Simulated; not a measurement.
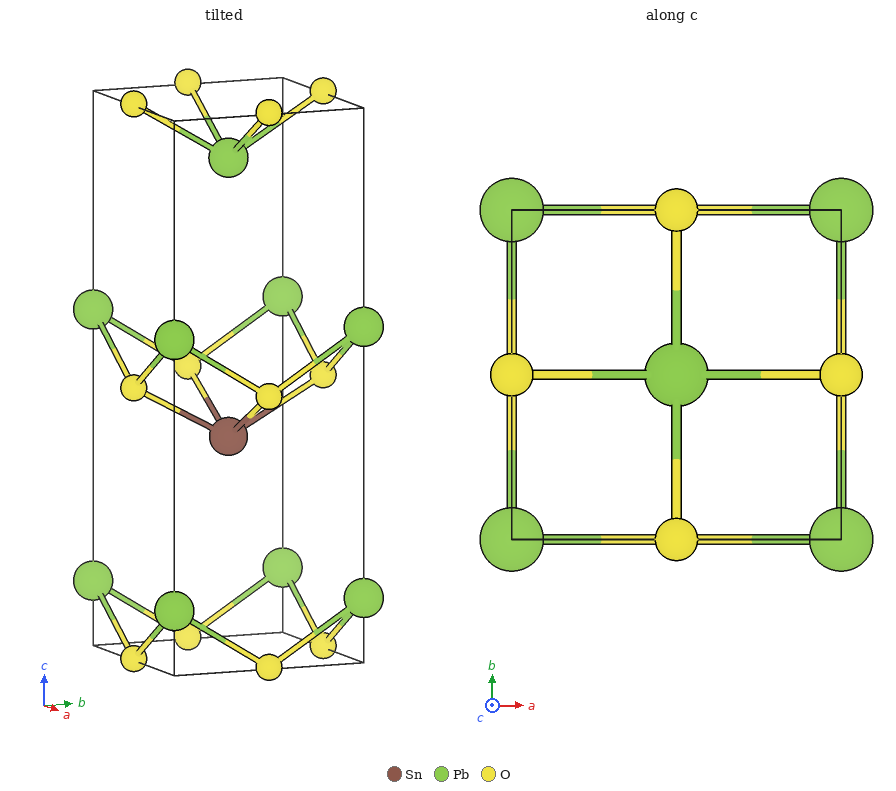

Crystal structure, ball-and-stick style, seen slightly off an axis and along the c axis. The box is the conventional unit cell; atoms on or close to its faces, edges and corners are drawn wherever they repeat. Cell: a = 4.00 Å, b = 4.00 Å, c = 10.91 Å, α = 90.00°, β = 90.00°, γ = 90.00°.

Provenance: a structure type filled with these elements by a generator (whether the compound takes this form wasn't checked). Earlier steps of the study, as a rule a relaxation of our own, may have changed the cell and positions, so they can lie some per cent off the listed ones. It went into a calculation with the program.

Caption:

Formula: SnPb$_{3}$O$_{4}$. Space group: P4mm (No. 99). Lattice: primitive tetragonal. In the cell are 1 Sn, 3 Pb, 4 O, which makes 1 formula unit. Sn is linked to four O at about 2.3 Å. The neighbours of Pb are four O at about 2.3 Å. O takes two kinds of site: 2c with four Pb in a distorted tetrahedral arrangement at about 2.3 Å; 2c with two Sn and two Pb in a distorted tetrahedral arrangement (about 2.3 Å to Sn, 2.4 Å to Pb). The bonds build SnPbO2 and PbO layers parallel to (001).

Results below were computed with an electronic-structure code, DFT PBE, scalar-relativistic, plane waves, PAW; the settings were 420 eV cutoff, an 8×8×4 k-point grid, Gaussian smearing of 0.02 eV, no spin polarisation.

What is the electronic character?

A semiconductor at this level, with a gap of 1.47 eV, indirect.

How charged are the atoms, by the Bader scheme?

Sn +1.27 e; Pb +1.16 e; O -1.22 to -1.16 e.

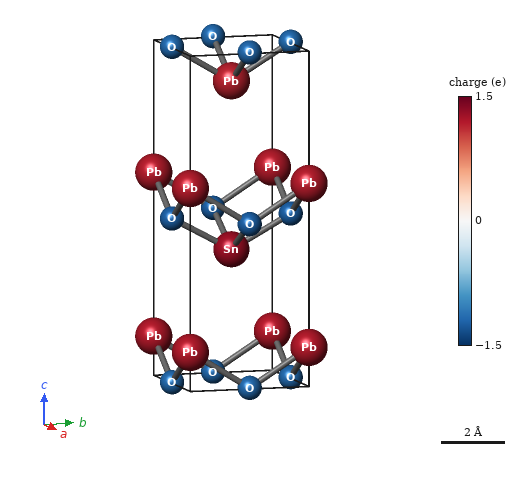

The atoms coloured by those charges. The run's cell of 8 atoms is drawn.

Is this the optimised geometry for these settings?

Yes. All forces vanish to within 0.01 eV/Å. The pressure is 0.0 GPa, close to zero.

Timing: the PBE single point behind this (8 atoms in its input) needed 88 s on 4 threads of Arm Neoverse V2, with a peak memory of 1.1 GiB. The command was `dft run input.yaml --threads 4 --pin off --max-ram 8192MiB --backend cpu --events-out ev --progress --plain --runs-dir out`. The host was shared, and the program was a development build.
